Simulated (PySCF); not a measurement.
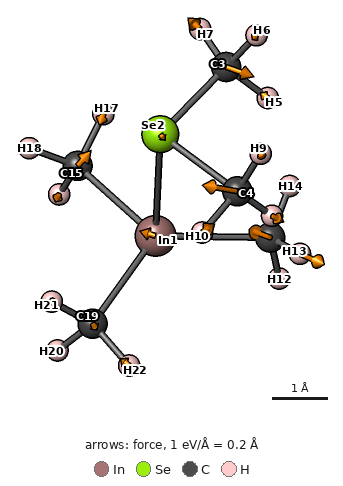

Starting geometry of C5H15InSe with the computed forces as orange arrows. A ball-and-stick model, seen from a free direction.

The start comes from GFN2-xTB. Its atoms were then displaced at random by about 0.03 Å.

Theory: PBE0-D3(BJ)/def2-SVP geometry optimisation, gas phase in PySCF. 

Is this structure relaxed? If not, where do the atoms go?

It isn't relaxed: the largest force vector, on C atoms, is 4.10 eV/Å. The final displacements have little in common with the starting forces (cosine between the two patterns 0.13). The energy falls by 71.4 kJ/mol in 15 geometry steps. The atom that moves furthest after the best rigid fit is an H atom (0.56 Å). Largest moves by element: H 0.56 Å, C 0.36 Å, In 0.20 Å, Se 0.18 Å. Among the contacts that change: C–In 2.305 → 2.181 Å, C–H 1.008 → 1.102 Å, In–Se 2.987 → 2.915 Å, C–Se 2.004 → 1.939 Å. Among the angles between lasting bonds that change: C–In–C 109.0° → 119.9°, H–C–H 119.4° → 110.9°, C–In–C 126.4° → 118.3°.

Time and hardware: the PBE0-D3(BJ)/def2-SVP geometry optimisation behind this (22 atoms in its input) took 5.6 min of wall time on one thread of Intel Xeon 6975P-C, with a peak memory of 0.99 GiB. The host was shared, so the time is rough.
